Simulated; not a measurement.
**CH5B2F (SMILES BB(C)F): density, localisation and related maps**

Input

```
crystal:
  periodic: [false, false, false]
  atoms:
    - { symbol: B, position_ang: [-0.17016, 1.27729, -0.96357] }
    - { symbol: B, position_ang: [0.58198, 0.01789, -0.20645] }
    - { symbol: C, position_ang: [-0.19896, -0.94171, 0.79856] }
    - { symbol: F, position_ang: [1.87287, -0.28395, -0.35672] }
    - { symbol: H, position_ang: [-0.71471, 1.15458, -1.99271] }
    - { symbol: H, position_ang: [-0.27087, 2.33284, -0.46698] }
    - { symbol: H, position_ang: [-1.27408, -0.78805, 0.81592] }
    - { symbol: H, position_ang: [0.17683, -0.782, 1.80984] }
    - { symbol: H, position_ang: [-0.00289, -1.98689, 0.56211] }
basis:
  gaussian: { orbitals: def2-SVP }
hamiltonian:
  xc: pbe0
relax:
  f_tol: 0.015
  max_steps: 40
output:
  orbitals: {}
```

Launched as:

```sh
dft run input.yaml --threads 1 --pin off --max-ram 2048MiB --backend cpu --events-out ev --progress --plain --runs-dir out
```

The fields are those of the relaxed geometry.

All numbers below come from RKS PBE0/def2-SVP.

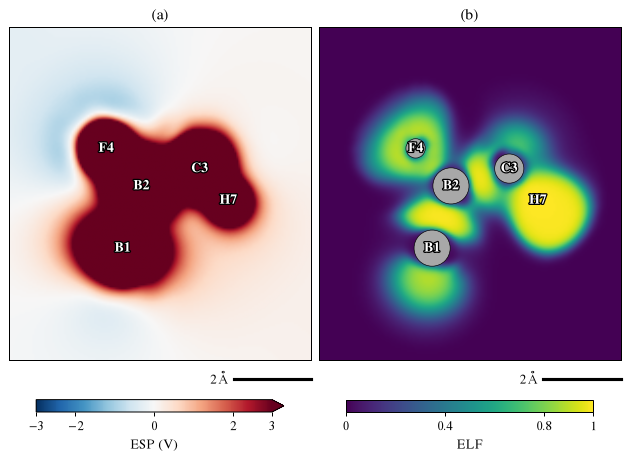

Figure 1. (a) molecular electrostatic potential; (b) ELF on the plane of atoms B2, C3 and H7. Grey discs cover the atomic cores in the ELF map.

**Read the bonding off the picture.**

Atoms in the plane: B, C, F and H.
B–F (1.34 Å): the ELF peaks at about 0.85 between the atoms (a shared but strongly polarised pair).
C–B (1.57 Å): the ELF peaks at about 1 between the atoms: localised, covalent bonding.
B–B (1.69 Å): the ELF peaks at about 1 between the atoms (localised, covalent bonding).
C–H (1.10 Å): the ELF climbs to about 1 towards the hydrogen, as it does in any bond to H; an ordinary covalent bond to hydrogen.
The ELF also peaks beside F4, away from the bonds: lone-pair regions.
In this plane, outside the dense part of the molecule, the potential is most negative (−0.9 V) near F4.

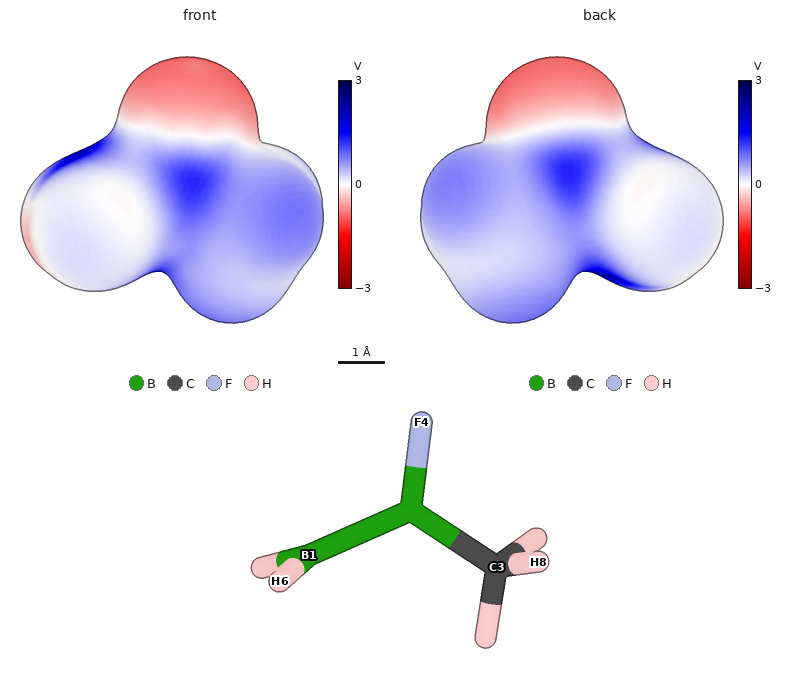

Figure 2. The electrostatic potential painted on the density surface at 0.002 e/bohr³, seen from the front and from behind; the colour scale runs from red (negative) to blue (positive). The bare structure is drawn below in the same view.

**Where is the surface potential most negative and most positive?**

The most negative region (about −0.9 V) lies over F4, the most positive (about +1.9 V) over B1.

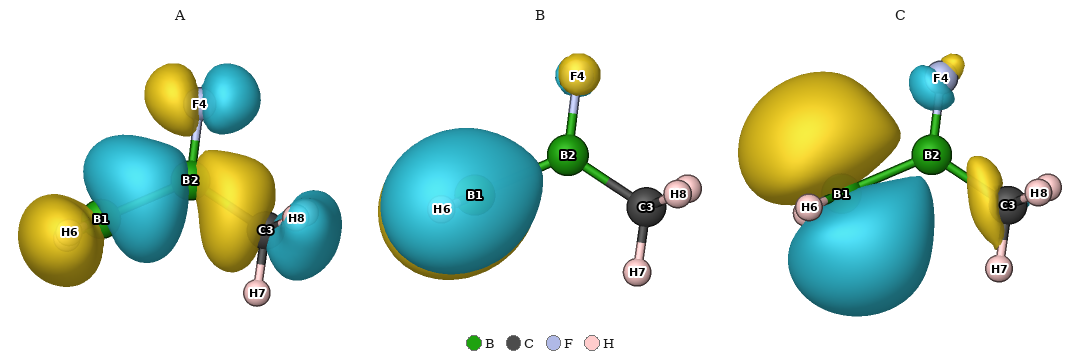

Figure 3. Three frontier orbitals at ±0.1 Å⁻³ᐟ² (yellow and cyan are the two phases), in no order.

**Which picture is the HOMO−1, the HOMO and the LUMO?**

B is the HOMO−1 (−9.76 eV). By Hirshfeld shares it lies mainly on B1 (about 40 %), H5 (about 25 %) and H6 (about 25 %). A is the HOMO (−7.94 eV). It lies mainly on B1 (about 30 %), B2 (about 25 %), C3 (about 15 %) and F4 (about 15 %). C is the LUMO (−1.85 eV). By Hirshfeld shares it lies mainly on B1 (about 65 %), B2 (about 10 %), H6 (about 5 %) and H5 (about 5 %).

**What is the HOMO–LUMO gap?**

6.09 eV between the orbital energies.

The PBE0/def2-SVP relaxation behind this (9 atoms in its input) needed 18 s of wall time on one thread of Arm Neoverse V2, with a peak memory of 0.14 GiB. The host was shared, so the time is rough. The program was a development build.
